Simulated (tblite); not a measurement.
## Run report: C6H9FOSi, geometry relaxation

System: C6H9FOSi, SMILES CCO[Si@H]1C=CC=C1F.
Method: GFN2-xTB geometry optimisation, gas phase (tblite 0.8.0).

It belongs to a series of runs on one base structure; here: constitutional isomer.

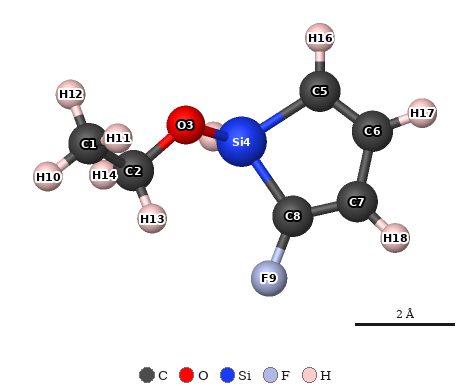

**Figure 1.** The structure as given in the input (ball-and-stick view, seen at a tilt; atoms are numbered from 1 in the order of the input).

Input file
```
{"job": {"kind": "relax", "xc": "GFN2-xTB", "basis": "xTB"}, "charge": 0, "multiplicity": 1}
C      3.183900     0.405800     0.202300
C      1.931000    -0.320800    -0.286800
O      0.887600    -0.061700     0.639900
Si    -0.600400    -0.759600     0.359100
C     -1.992900     0.037600     1.362300
C     -2.906900     0.604400     0.536000
C     -2.618800     0.477200    -0.887500
C     -1.483100    -0.188800    -1.166400
F     -1.047800    -0.417800    -2.421200
H      4.014100     0.231500    -0.466400
H      2.984400     1.484200     0.258800
H      3.449000     0.075900     1.211700
H      1.669600     0.030200    -1.272000
H      2.150800    -1.402100    -0.320400
H     -0.568400    -2.231700     0.537900
H     -2.000800     0.023600     2.445100
H     -3.782300     1.132600     0.890600
H     -3.277700     0.885900    -1.634700
```

The first line tells a small driver script what to run in tblite; the rest is the geometry in Å.

Hardware: 1 CPU thread, shared host.

Run as:
```bash
OMP_NUM_THREADS=1 python <driver script> task.json out
```

The program's output
```
step      E/eV     max force
  0    -760.15960    1.726
  1    -760.25137    0.878
  2    -760.27988    0.426
  3    -760.29665    0.367
  4    -760.30915    0.332
  5    -760.32015    0.275
  6    -760.32726    0.169
  7    -760.33066    0.124
  8    -760.33267    0.105
  9    -760.33394    0.090
 10    -760.33477    0.071
 11    -760.33536    0.071
 12    -760.33607    0.083
 13    -760.33690    0.068
 14    -760.33771    0.062
 15    -760.33846    0.075
 16    -760.33929    0.085
 17    -760.34020    0.076
 18    -760.34100    0.066
 19    -760.34162    0.067
 20    -760.34223    0.080
 21    -760.34307    0.092
 22    -760.34426    0.091
 23    -760.34561    0.091
 24    -760.34677    0.084
 25    -760.34777    0.090
 26    -760.34894    0.094
 27    -760.35053    0.108
 28    -760.35236    0.115
 29    -760.35381    0.078
 30    -760.35461    0.048
 31    -760.35501    0.047
 32    -760.35533    0.042
 33    -760.35569    0.041
 34    -760.35604    0.039
 35    -760.35637    0.043
 36    -760.35671    0.048
 37    -760.35713    0.052
 38    -760.35764    0.056
 39    -760.35813    0.052
 40    -760.35851    0.046
 41    -760.35880    0.044
 42    -760.35909    0.053
 43    -760.35943    0.057
 44    -760.35975    0.051
 45    -760.36005    0.043
 46    -760.36035    0.045
 47    -760.36062    0.048
 48    -760.36082    0.032
 49    -760.36093    0.027
 50    -760.36102    0.022
 51    -760.36111    0.022
 52    -760.36121    0.023
 53    -760.36130    0.018
 54    -760.36135    0.013
 55    -760.36138    0.013
 56    -760.36140    0.014
 57    -760.36143    0.011
 58    -760.36146    0.011
 59    -760.36149    0.012
 60    -760.36153    0.016
 61    -760.36159    0.024
 62    -760.36169    0.029
 63    -760.36182    0.026
 64    -760.36192    0.021
 65    -760.36199    0.019
 66    -760.36204    0.018
 67    -760.36211    0.021
 68    -760.36217    0.021
 69    -760.36222    0.017
 70    -760.36225    0.017
 71    -760.36228    0.017
 72    -760.36233    0.019
 73    -760.36239    0.025
 74    -760.36246    0.021
 75    -760.36252    0.017
 76    -760.36258    0.021
 77    -760.36266    0.024
 78    -760.36274    0.025
 79    -760.36280    0.017
 80    -760.36284    0.012
 81    -760.36288    0.012
 82    -760.36293    0.025
 83    -760.36298    0.027
 84    -760.36302    0.020
 85    -760.36306    0.015
 86    -760.36309    0.016
 87    -760.36314    0.018
 88    -760.36318    0.019
 89    -760.36321    0.011
 90    -760.36323    0.010
 91    -760.36325    0.010
 92    -760.36327    0.009
```

Trajectory as extended XYZ (Å, eV, eV/Å), 12 of the 93 frames kept, from step=0 to step=92
```
18
Properties=species:S:1:pos:R:3:forces:R:3 step=0 energy=-760.15960
C     3.1839    0.4058    0.2023   -0.2790   0.4010   0.3560
C     1.9310   -0.3208   -0.2868    0.7590  -0.0670   0.9120
O     0.8876   -0.0617    0.6399   -1.0770  -0.7700  -0.7040
Si   -0.6004   -0.7596    0.3591    0.9160  -0.0320   1.4620
C    -1.9929    0.0376    1.3623   -0.0190   0.3690  -0.3190
C    -2.9069    0.6044    0.5360    0.9260  -0.5510   0.7980
C    -2.6188    0.4772   -0.8875    0.2890  -0.2330  -0.0720
C    -1.4831   -0.1888   -1.1664   -0.6880   0.4360  -0.5460
F    -1.0478   -0.4178   -2.4212   -0.1230   0.0860  -0.2970
H     4.0141    0.2315   -0.4664    0.1090  -0.0550  -0.1120
H     2.9844    1.4842    0.2588    0.0660  -0.3050  -0.0800
H     3.4490    0.0759    1.2117   -0.0700  -0.0310  -0.2570
H     1.6696    0.0302   -1.2720   -0.2080   0.0620  -0.4010
H     2.1508   -1.4021   -0.3204   -0.2300   0.2210  -0.0740
H    -0.5684   -2.2317    0.5379    0.0610   0.3120  -0.1770
H    -2.0008    0.0236    2.4451   -0.4190   0.2010  -0.3050
H    -3.7823    1.1326    0.8906    0.0310  -0.0900  -0.1650
H    -3.2777    0.8859   -1.6347   -0.0440   0.0450  -0.0180
18
Properties=species:S:1:pos:R:3:forces:R:3 step=8 energy=-760.33267
C     3.1787    0.4205    0.2208    0.0130  -0.0200  -0.0190
C     1.9490   -0.3210   -0.2734    0.0030   0.0030  -0.0240
O     0.8597   -0.1028    0.5989    0.0420   0.0040  -0.0140
Si   -0.5967   -0.7738    0.3986   -0.0130  -0.0320   0.0780
C    -1.9468    0.0790    1.3855    0.0030  -0.0520  -0.0440
C    -2.8569    0.5853    0.5446    0.0060   0.0010   0.0820
C    -2.6063    0.4656   -0.8839   -0.0550   0.0400   0.0520
C    -1.4911   -0.2022   -1.1816    0.0270  -0.0420  -0.0240
F    -1.0848   -0.3941   -2.4555    0.0100  -0.0330  -0.0860
H     4.0051    0.2329   -0.4604    0.0040   0.0180   0.0190
H     2.9870    1.4900    0.2580   -0.0190  -0.0360   0.0320
H     3.4538    0.0740    1.2139   -0.0300   0.0330  -0.0040
H     1.6744    0.0234   -1.2774    0.0430  -0.0150   0.0260
H     2.1469   -1.3976   -0.3270    0.0430   0.0170  -0.0090
H    -0.5601   -2.2335    0.5113   -0.0220  -0.0070  -0.0460
H    -2.0851    0.0771    2.4530    0.0240   0.0880  -0.0510
H    -3.7527    1.0902    0.8704   -0.0820   0.0150   0.0240
H    -3.2828    0.8931   -1.6073    0.0060   0.0170   0.0090
18
Properties=species:S:1:pos:R:3:forces:R:3 step=17 energy=-760.34020
C     3.1800    0.4244    0.2297   -0.0270  -0.0220  -0.0110
C     1.9632   -0.3290   -0.2795   -0.0160  -0.0080  -0.0310
O     0.8640   -0.1234    0.5848    0.0420  -0.0070  -0.0200
Si   -0.6000   -0.7821    0.3942   -0.0150  -0.0210   0.0200
C    -1.9447    0.0829    1.3838    0.0730   0.0220  -0.0020
C    -2.8643    0.5816    0.5496    0.0310   0.0240   0.0480
C    -2.6155    0.4625   -0.8784   -0.0230   0.0040   0.0160
C    -1.5035   -0.2101   -1.1815   -0.0180  -0.0170  -0.0180
F    -1.1102   -0.4100   -2.4587    0.0190  -0.0090  -0.0660
H     4.0169    0.2496   -0.4431   -0.0190   0.0280   0.0460
H     2.9693    1.4895    0.2712    0.0060  -0.0050   0.0140
H     3.4429    0.0793    1.2261    0.0010   0.0160   0.0000
H     1.6971    0.0176   -1.2856    0.0210  -0.0300   0.0450
H     2.1773   -1.4029   -0.3350    0.0020   0.0250  -0.0020
H    -0.5762   -2.2452    0.4769   -0.0180   0.0160   0.0040
H    -2.0604    0.1333    2.4522    0.0110  -0.0340  -0.0170
H    -3.7636    1.0800    0.8802   -0.0150   0.0250   0.0060
H    -3.2812    0.9084   -1.5986   -0.0550  -0.0090  -0.0310
18
Properties=species:S:1:pos:R:3:forces:R:3 step=25 energy=-760.34777
C     3.1734    0.4337    0.2554   -0.0200  -0.0060   0.0010
C     1.9885   -0.3477   -0.2879   -0.0070  -0.0050  -0.0310
O     0.8706   -0.1666    0.5534    0.0360   0.0270  -0.0040
Si   -0.6062   -0.7888    0.3625    0.0140  -0.0160   0.0070
C    -1.9043    0.1218    1.3717    0.0220  -0.0870   0.0010
C    -2.8510    0.6030    0.5570    0.0160  -0.0560   0.0320
C    -2.6391    0.4594   -0.8773   -0.0220   0.0030   0.0230
C    -1.5391   -0.2259   -1.1985    0.0220   0.0690  -0.0030
F    -1.1584   -0.4335   -2.4793   -0.0550  -0.0090  -0.0420
H     4.0348    0.2939   -0.3932   -0.0240  -0.0010   0.0220
H     2.9323    1.4919    0.3036   -0.0140   0.0080  -0.0070
H     3.4192    0.0912    1.2568    0.0040  -0.0150   0.0030
H     1.7351   -0.0064   -1.2976    0.0210   0.0160   0.0040
H     2.2264   -1.4158   -0.3469    0.0100  -0.0020   0.0370
H    -0.6231   -2.2520    0.4437   -0.0090   0.0070   0.0250
H    -1.9908    0.1628    2.4435   -0.0210   0.0280  -0.0240
H    -3.7518    1.0889    0.9064    0.0500   0.0500  -0.0260
H    -3.3253    0.8962   -1.5850   -0.0210  -0.0100  -0.0190
18
Properties=species:S:1:pos:R:3:forces:R:3 step=33 energy=-760.35569
C     3.1621    0.4453    0.2882    0.0130   0.0100   0.0130
C     2.0202   -0.3662   -0.2965   -0.0130  -0.0080  -0.0130
O     0.8792   -0.2038    0.5129   -0.0130   0.0240   0.0030
Si   -0.6051   -0.7989    0.3142   -0.0230  -0.0130   0.0210
C    -1.8654    0.1256    1.3567    0.0080  -0.0090  -0.0070
C    -2.8268    0.6148    0.5652   -0.0030  -0.0040   0.0190
C    -2.6665    0.4496   -0.8724   -0.0070   0.0130   0.0200
C    -1.5653   -0.2183   -1.2261   -0.0280  -0.0170   0.0010
F    -1.2531   -0.4569   -2.5205   -0.0020  -0.0010  -0.0130
H     4.0486    0.3439   -0.3305    0.0110  -0.0090  -0.0190
H     2.8801    1.4925    0.3391   -0.0010   0.0340   0.0010
H     3.3866    0.0989    1.2926    0.0090  -0.0090   0.0320
H     1.7929   -0.0307   -1.3135    0.0030   0.0080  -0.0200
H     2.2849   -1.4278   -0.3415   -0.0010  -0.0290   0.0210
H    -0.6774   -2.2582    0.4196    0.0320  -0.0060  -0.0250
H    -1.9164    0.2009    2.4289   -0.0010  -0.0080  -0.0230
H    -3.7012    1.1323    0.9338    0.0100   0.0280  -0.0070
H    -3.3862    0.8632   -1.5617    0.0060  -0.0060  -0.0030
18
Properties=species:S:1:pos:R:3:forces:R:3 step=42 energy=-760.35909
C     3.1589    0.4516    0.3055   -0.0010  -0.0020   0.0020
C     2.0289   -0.3688   -0.2934   -0.0310  -0.0030  -0.0090
O     0.8665   -0.1944    0.4822   -0.0100   0.0180   0.0230
Si   -0.6097   -0.8140    0.2919   -0.0270  -0.0020   0.0130
C    -1.8555    0.1186    1.3488    0.0190  -0.0130  -0.0040
C    -2.8178    0.6272    0.5704    0.0180   0.0000   0.0160
C    -2.6843    0.4452   -0.8674    0.0010   0.0120   0.0090
C    -1.5954   -0.2351   -1.2338    0.0040   0.0180  -0.0190
F    -1.3052   -0.4699   -2.5336    0.0040  -0.0440  -0.0290
H     4.0502    0.3564   -0.3077    0.0110  -0.0060  -0.0040
H     2.8704    1.4974    0.3554   -0.0110   0.0220  -0.0140
H     3.3793    0.1081    1.3120   -0.0010  -0.0180   0.0210
H     1.8266   -0.0473   -1.3209    0.0110  -0.0040  -0.0040
H     2.2936   -1.4320   -0.3142    0.0000  -0.0020   0.0070
H    -0.6534   -2.2767    0.3792    0.0170   0.0280  -0.0050
H    -1.8855    0.2034    2.4211    0.0010  -0.0020  -0.0180
H    -3.6663    1.1824    0.9454    0.0000  -0.0230   0.0090
H    -3.4099    0.8544   -1.5525   -0.0060   0.0210   0.0070
18
Properties=species:S:1:pos:R:3:forces:R:3 step=50 energy=-760.36102
C     3.1543    0.4546    0.3162    0.0020  -0.0070  -0.0070
C     2.0285   -0.3680   -0.2880   -0.0100  -0.0040  -0.0080
O     0.8565   -0.1769    0.4676    0.0000   0.0120   0.0050
Si   -0.6106   -0.8168    0.2736   -0.0070   0.0020   0.0100
C    -1.8450    0.1131    1.3427    0.0090  -0.0010  -0.0030
C    -2.8063    0.6345    0.5722    0.0090   0.0020   0.0070
C    -2.6888    0.4520   -0.8681   -0.0070  -0.0100   0.0140
C    -1.6108   -0.2406   -1.2452   -0.0040   0.0010   0.0040
F    -1.3393   -0.5029   -2.5444   -0.0200   0.0090  -0.0020
H     4.0487    0.3567   -0.2924    0.0140   0.0000   0.0030
H     2.8641    1.5009    0.3587    0.0020  -0.0020   0.0000
H     3.3695    0.1117    1.3246   -0.0100   0.0100   0.0060
H     1.8443   -0.0603   -1.3231    0.0040   0.0000  -0.0020
H     2.2883   -1.4326   -0.2901    0.0000  -0.0030   0.0020
H    -0.6256   -2.2795    0.3506   -0.0030   0.0110   0.0020
H    -1.8653    0.2000    2.4148    0.0030  -0.0090  -0.0110
H    -3.6468    1.1941    0.9585   -0.0020  -0.0110  -0.0130
H    -3.4248    0.8664   -1.5397    0.0200   0.0010  -0.0080
18
Properties=species:S:1:pos:R:3:forces:R:3 step=59 energy=-760.36149
C     3.1541    0.4548    0.3188   -0.0030  -0.0030  -0.0040
C     2.0296   -0.3676   -0.2881   -0.0010  -0.0070  -0.0070
O     0.8549   -0.1677    0.4611    0.0000  -0.0030  -0.0120
Si   -0.6087   -0.8158    0.2684   -0.0100   0.0030   0.0010
C    -1.8396    0.1134    1.3411   -0.0030  -0.0070   0.0000
C    -2.8036    0.6351    0.5742    0.0030   0.0000   0.0020
C    -2.6899    0.4526   -0.8658   -0.0030   0.0010   0.0050
C    -1.6161   -0.2438   -1.2474   -0.0060   0.0020  -0.0030
F    -1.3588   -0.5066   -2.5495    0.0090   0.0020   0.0000
H     4.0536    0.3538   -0.2821    0.0010  -0.0020   0.0040
H     2.8633    1.5012    0.3551    0.0110   0.0030  -0.0020
H     3.3606    0.1165    1.3307   -0.0070   0.0080   0.0020
H     1.8516   -0.0662   -1.3263    0.0040   0.0080   0.0030
H     2.2850   -1.4331   -0.2833    0.0050  -0.0080   0.0060
H    -0.6207   -2.2782    0.3462    0.0020   0.0080   0.0040
H    -1.8564    0.1953    2.4135   -0.0020   0.0020  -0.0060
H    -3.6455    1.1922    0.9609    0.0040  -0.0050   0.0010
H    -3.4222    0.8705   -1.5390   -0.0020  -0.0010   0.0040
18
Properties=species:S:1:pos:R:3:forces:R:3 step=67 energy=-760.36211
C     3.1547    0.4543    0.3220    0.0040   0.0030   0.0010
C     2.0341   -0.3678   -0.2936    0.0090   0.0030  -0.0010
O     0.8499   -0.1538    0.4357    0.0140   0.0030   0.0090
Si   -0.6095   -0.8147    0.2593   -0.0050   0.0170   0.0110
C    -1.8373    0.1097    1.3395   -0.0090   0.0070   0.0020
C    -2.8056    0.6313    0.5782   -0.0040  -0.0050  -0.0020
C    -2.6961    0.4548   -0.8633   -0.0070  -0.0020   0.0080
C    -1.6266   -0.2454   -1.2502   -0.0090   0.0100  -0.0090
F    -1.3703   -0.5006   -2.5540    0.0020  -0.0010   0.0010
H     4.0659    0.3325   -0.2570    0.0000  -0.0090   0.0010
H     2.8778    1.5049    0.3331   -0.0030   0.0020  -0.0060
H     3.3357    0.1340    1.3445   -0.0060  -0.0020   0.0020
H     1.8742   -0.0734   -1.3367    0.0000  -0.0060   0.0010
H     2.2842   -1.4346   -0.2735    0.0000   0.0020  -0.0030
H    -0.6116   -2.2751    0.3538    0.0000  -0.0080  -0.0100
H    -1.8516    0.1886    2.4122    0.0010  -0.0040  -0.0060
H    -3.6489    1.1820    0.9716    0.0120  -0.0020  -0.0110
H    -3.4278    0.8795   -1.5333    0.0010  -0.0080   0.0110
18
Properties=species:S:1:pos:R:3:forces:R:3 step=75 energy=-760.36252
C     3.1553    0.4553    0.3268    0.0120  -0.0050   0.0060
C     2.0421   -0.3698   -0.2971    0.0040   0.0030   0.0030
O     0.8518   -0.1460    0.4188   -0.0030  -0.0030   0.0050
Si   -0.6077   -0.8082    0.2501   -0.0010  -0.0010  -0.0090
C    -1.8329    0.1103    1.3378    0.0020   0.0020   0.0030
C    -2.8068    0.6292    0.5822    0.0000   0.0010   0.0020
C    -2.7058    0.4528   -0.8592   -0.0060   0.0020  -0.0010
C    -1.6365   -0.2433   -1.2536    0.0010   0.0140  -0.0050
F    -1.3871   -0.4982   -2.5586   -0.0020   0.0000  -0.0010
H     4.0791    0.3132   -0.2264    0.0050   0.0050  -0.0150
H     2.8863    1.5082    0.3129    0.0090  -0.0100  -0.0040
H     3.3094    0.1502    1.3582   -0.0060   0.0080   0.0140
H     1.8952   -0.0845   -1.3444   -0.0090   0.0020  -0.0020
H     2.2905   -1.4369   -0.2661   -0.0080   0.0010   0.0060
H    -0.6067   -2.2690    0.3400    0.0000  -0.0090  -0.0040
H    -1.8414    0.1863    2.4105    0.0000   0.0060   0.0060
H    -3.6485    1.1804    0.9774    0.0010  -0.0050   0.0090
H    -3.4451    0.8763   -1.5209    0.0000  -0.0110  -0.0130
18
Properties=species:S:1:pos:R:3:forces:R:3 step=84 energy=-760.36302
C     3.1610    0.4527    0.3276    0.0010   0.0000   0.0060
C     2.0454   -0.3702   -0.2952    0.0030   0.0060   0.0040
O     0.8536   -0.1346    0.4144   -0.0080  -0.0020   0.0040
Si   -0.6051   -0.7990    0.2444    0.0030   0.0000  -0.0200
C    -1.8325    0.1098    1.3376    0.0040  -0.0040  -0.0020
C    -2.8118    0.6243    0.5856    0.0010   0.0020   0.0030
C    -2.7149    0.4510   -0.8568   -0.0030  -0.0040   0.0030
C    -1.6388   -0.2321   -1.2557   -0.0040  -0.0040  -0.0010
F    -1.3947   -0.4867   -2.5618    0.0020   0.0050   0.0020
H     4.0927    0.2831   -0.2044    0.0010  -0.0070  -0.0060
H     2.9112    1.5093    0.2823   -0.0030  -0.0030  -0.0050
H     3.2876    0.1729    1.3698    0.0110  -0.0030   0.0090
H     1.9041   -0.0915   -1.3450   -0.0060   0.0020  -0.0080
H     2.2855   -1.4390   -0.2561    0.0030   0.0060   0.0100
H    -0.5978   -2.2613    0.3209   -0.0040   0.0040   0.0020
H    -1.8393    0.1848    2.4104    0.0050   0.0040   0.0000
H    -3.6538    1.1692    0.9884   -0.0080  -0.0020  -0.0090
H    -3.4610    0.8635   -1.5183    0.0010   0.0000   0.0080
18
Properties=species:S:1:pos:R:3:forces:R:3 step=92 energy=-760.36327
C     3.1645    0.4520    0.3298    0.0020   0.0020   0.0010
C     2.0469   -0.3697   -0.2909    0.0040   0.0000   0.0040
O     0.8531   -0.1301    0.4135   -0.0060   0.0020   0.0030
Si   -0.6045   -0.7948    0.2371    0.0030   0.0010  -0.0080
C    -1.8297    0.1102    1.3352   -0.0010   0.0000   0.0010
C    -2.8144    0.6198    0.5872   -0.0020   0.0010  -0.0010
C    -2.7220    0.4471   -0.8554    0.0000   0.0010  -0.0020
C    -1.6432   -0.2284   -1.2596    0.0030   0.0020   0.0010
F    -1.4006   -0.4774   -2.5671   -0.0020   0.0010   0.0050
H     4.0971    0.2667   -0.1957    0.0020   0.0030  -0.0030
H     2.9237    1.5099    0.2688    0.0020  -0.0010   0.0030
H     3.2845    0.1839    1.3762    0.0000  -0.0010  -0.0030
H     1.9082   -0.0950   -1.3421    0.0030  -0.0030  -0.0070
H     2.2855   -1.4382   -0.2455    0.0000  -0.0060   0.0020
H    -0.5983   -2.2573    0.3108    0.0000   0.0010   0.0020
H    -1.8299    0.1880    2.4078   -0.0010  -0.0010   0.0030
H    -3.6577    1.1617    0.9916   -0.0050  -0.0010  -0.0020
H    -3.4721    0.8579   -1.5133   -0.0020  -0.0010   0.0020
```

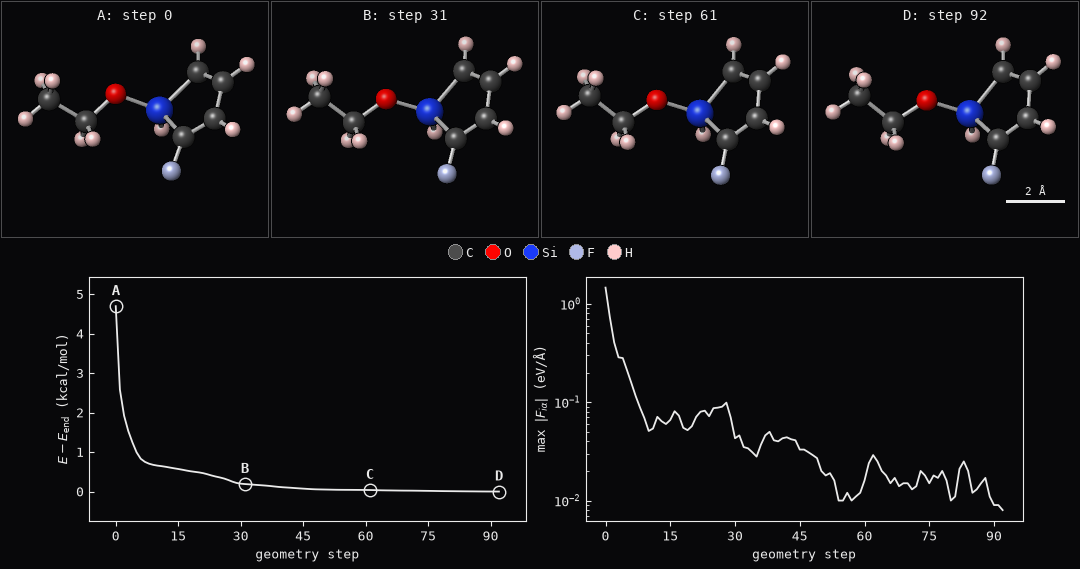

**Figure 2.** Frames of the relaxation (ball-and-stick view, seen at a tilt) above the curves, on which the letters mark them (steps are counted from 0).

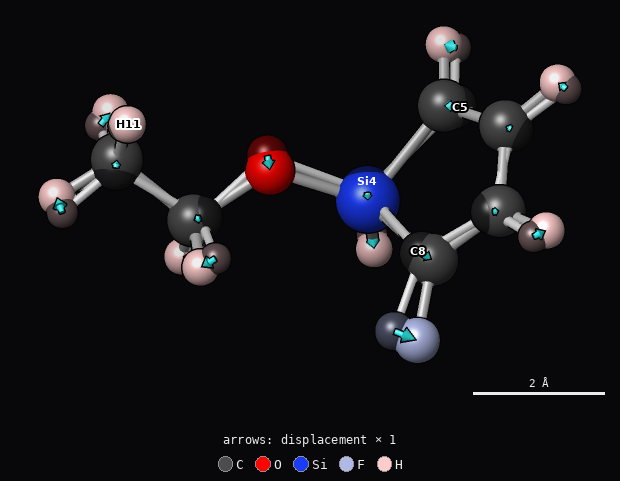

**Figure 3.** Start (faint) and end (solid) with the displacements as teal arrows, at true length (ball-and-stick view, seen at a tilt). The two geometries are laid on each other by the best rigid fit. After 92 geometry steps the energy has fallen by 4.70 kcal/mol. Largest force component: 1.5 eV/Å at the start, 0.008 eV/Å at the end. The atom that moves furthest after the best rigid fit is F9 (0.39 Å). By element the largest moves are F 0.39 Å, H 0.29 Å, O 0.24 Å, C 0.19 Å, Si 0.13 Å. Distances before and after: O3–Si4 1.667 → 1.612 Å, Si4–C8 1.853 → 1.908 Å, Si4–H15 1.483 → 1.464 Å, C5–C6 1.356 → 1.337 Å. Among the angles that change: C2–O3–Si4 118.0° → 130.0°, Si4–C5–H16 122.0° → 128.2°, C6–C5–H16 127.6° → 122.0°. (Atoms are counted from 1 in the order of the input.)

Results in brief

- outcome: converged
- total energy: −760.3633 eV
- wall time: 2.4 s
- peak memory: 0.18 GiB

Hardware used: one thread of Intel Xeon at 2.5 GHz. The machine was shared with other jobs.
